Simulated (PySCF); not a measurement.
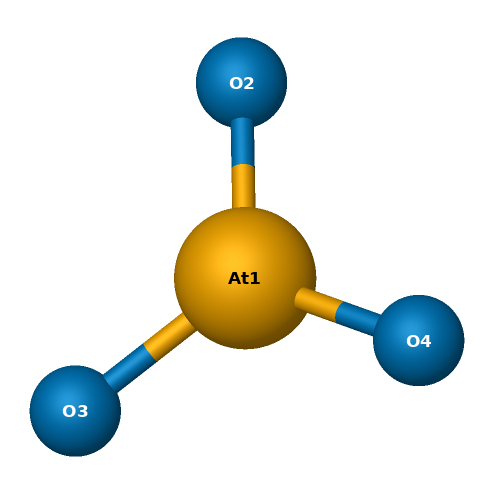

Every bond is drawn as one stick. Charge +1, singlet. The computed structure is the end point of a PBE0/def2-TZVP with core potentials optimisation. Level of theory: PBE0/def2-TZVP, core potentials on At (PySCF 2.14.0).

List the Mayer bond orders of At1–O2 (one bond of each equivalent set).

| bond | Mayer order | length (Å) |
| --- | --- | --- |
| At1–O2 | 1.59 | 1.858 |

This isn't the lowest structure that the search found: a singlet minimum of Cs symmetry lies 216 kJ/mol lower at the level of the geometry.

Run time: one of the runs behind this, made with PySCF (4 atoms in its input), took 42 s (wall time) on 2 threads of Arm Neoverse V2. The host was shared, so the time is rough.
